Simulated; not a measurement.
The calculation's input:

```
crystal:
  periodic: [false, false, false]
  atoms:
    - { symbol: C, position_ang: [0.2007, -1.8175, -0.6808] }
    - { symbol: C, position_ang: [0.9778, -0.5461, -0.3376] }
    - { symbol: C, position_ang: [0.1494, 0.7306, -0.013] }
    - { symbol: "N", position_ang: [-0.5996, 1.1382, -1.1236] }
    - { symbol: F, position_ang: [1.0945, 1.7349, 0.0945] }
    - { symbol: Si, position_ang: [-0.7851, 0.7096, 1.6302] }
    - { symbol: H, position_ang: [-0.4574, -1.5873, -1.5598] }
    - { symbol: H, position_ang: [0.8545, -2.5913, -0.9448] }
    - { symbol: H, position_ang: [-0.4778, -2.0729, 0.1821] }
    - { symbol: H, position_ang: [1.656, -0.3234, -1.1541] }
    - { symbol: H, position_ang: [1.6356, -0.7921, 0.5224] }
    - { symbol: H, position_ang: [-0.0602, 1.1995, -1.9293] }
    - { symbol: H, position_ang: [-1.0168, 2.1169, -0.9649] }
    - { symbol: H, position_ang: [0.0945, 0.4309, 2.7998] }
    - { symbol: H, position_ang: [-1.4669, 1.9829, 1.8789] }
    - { symbol: H, position_ang: [-1.8222, -0.3354, 1.6444] }
basis:
  gaussian: { orbitals: cc-pVDZ }
hamiltonian:
  xc: pbe
  dispersion: d4
relax:
  f_tol: 0.015
  max_steps: 40
output:
  orbitals: {}
```

Launched as:

```sh
dft run input.yaml --threads 2 --pin off --max-ram 3072MiB --backend cpu --events-out ev --progress --plain --runs-dir out
```

The fields are those of the relaxed geometry.

Method: RKS PBE-D4/cc-pVDZ.

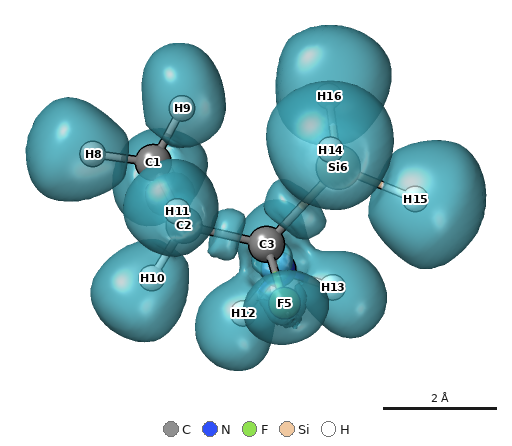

C₃H₁₀FNSi (SMILES CCC(N)(F)[SiH3]). Isosurface of the electron localisation function at 0.8 (cyan), seen at a tilt. Core shells and regions of very low density are left out.

Q: Identify the bonds, lone pairs and shells in this picture.

A: At this value the surface marks out two regions between bonded C–C atoms (shared pairs), one region between bonded C–Si atoms (shared pairs), eight regions around hydrogen nuclei, one region wrapped around F (its lone pairs, merged into a ring or cap) and one joined region spread over several atoms (H, N), in which their bonds and any lone pairs are merged.

Values along some short contacts:
C–N (1.42 Å): the ELF peaks at about 0.90 between the atoms (a shared electron pair). C–F (1.47 Å): the ELF peaks at about 0.80 between the atoms (a shared but strongly polarised pair).

The PBE-D4/cc-pVDZ relaxation behind this (16 atoms in its input) took 38 s of wall time on 2 threads of Arm Neoverse V1, with a peak memory of 0.2 GiB. The host was shared with other jobs. The program was a development build.
